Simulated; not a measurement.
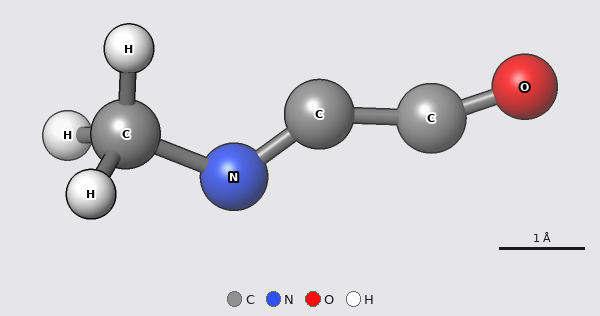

*The input geometry (ball-and-stick view, seen at a tilt).*

Single-point calculation, with input and output: C3H3NO

C3H3NO, SMILES CN=C=C=O, computed with PBE/6-31G*, RKS.

The geometry comes from this level: PBE0-D4/def2-TZVP.

### Input file
```yaml
basis:
  gaussian: {orbitals: 6-31G_st_-spherical.json}
crystal:
  periodic: [false, false, false]
  atoms:
    - {symbol: C, position_ang: [-0.498600, -0.968500, 0.822100]}
    - {symbol: N, position_ang: [0.538000, -0.074100, 0.368500]}
    - {symbol: C, position_ang: [0.292400, 0.656100, -0.619000]}
    - {symbol: C, position_ang: [0.920700, 1.590300, -1.349700]}
    - {symbol: O, position_ang: [1.060500, 2.380000, -2.188700]}
    - {symbol: H, position_ang: [-0.702500, -0.741000, 1.872400]}
    - {symbol: H, position_ang: [-0.097100, -1.985900, 0.801000]}
    - {symbol: H, position_ang: [-1.421200, -0.914200, 0.237600]}
hamiltonian: {xc: {name: PBE}}
accuracy: high
output: {orbitals: {seedname: orbitals}}
```

Run as:
```bash
dft run in.yaml --threads 1 --pin off --max-ram 2610MiB --events-out events.jsonl --progress --plain --runs-dir runs
```

### The program's output
```
Functional definition: PBE
  name "PBE"
  parameter kappa = 0.804
  parameter beta = 0.06672455060314922
  exchange = pbe_x(kappa = kappa, mu = beta*pi^2/3)
  correlation = pbe_c(beta = beta)
1733 factors; integrals over basis functions are off by at most 6.8e-9 eV
mean field evaluation 1: about -6679.7881 eV, gradient 5.2e1 eV
mean field evaluation 2: about -6658.8155 eV, gradient 1.0e2 eV
mean field evaluation 4: about -6685.5251 eV, gradient 1.7e1 eV
mean field evaluation 8: about -6686.1221 eV, gradient 7.8e-1 eV
mean field evaluation 16: about -6686.1177 eV, gradient 5.1e-5 eV
mean field -6686.11774165 eV, -245.7102949922 hartree, gradient 7.8e-9 eV, S^2 0.000000; 0 other end points of the search recorded, 0 dependent functions left out
reference -6686.11774364 eV, -245.7102950652 hartree; 18, 18 occupied and 58, 58 virtual orbitals, 1733 factors
Total energy: -6686.11774364 eV, -245.7102950652 hartree
```

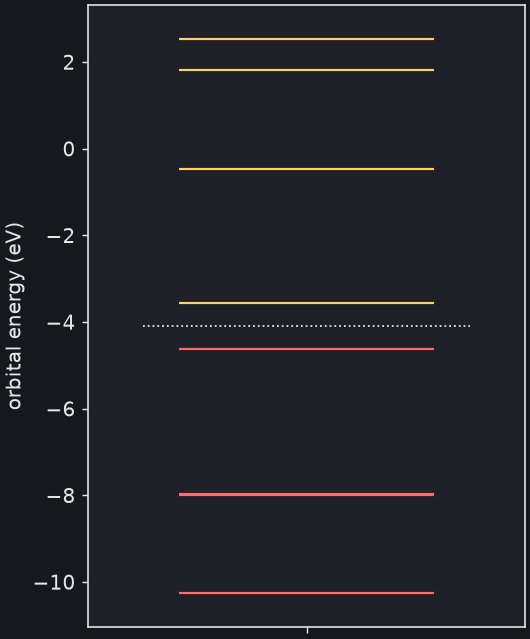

*Orbital energies near the frontier; the dotted line parts filled from empty levels, and levels within 0.02 eV of each other stand side by side.*

Highest filled −4.62 eV, lowest empty −3.56 eV, 1.06 eV apart.

### Summary

| quantity | value |
| --- | --- |
| outcome | converged |
| total energy | −245.710295 hartree |
| basis functions | 76 |
| SCF solution under orbital rotations | stable |
| HOMO | −4.62 eV |
| LUMO | −3.56 eV |
| hardware | 1 thread of Arm Neoverse V2, 112 GiB of memory available, shared host |
| wall time | 4.8 s |
| peak memory | 0.19 GiB |
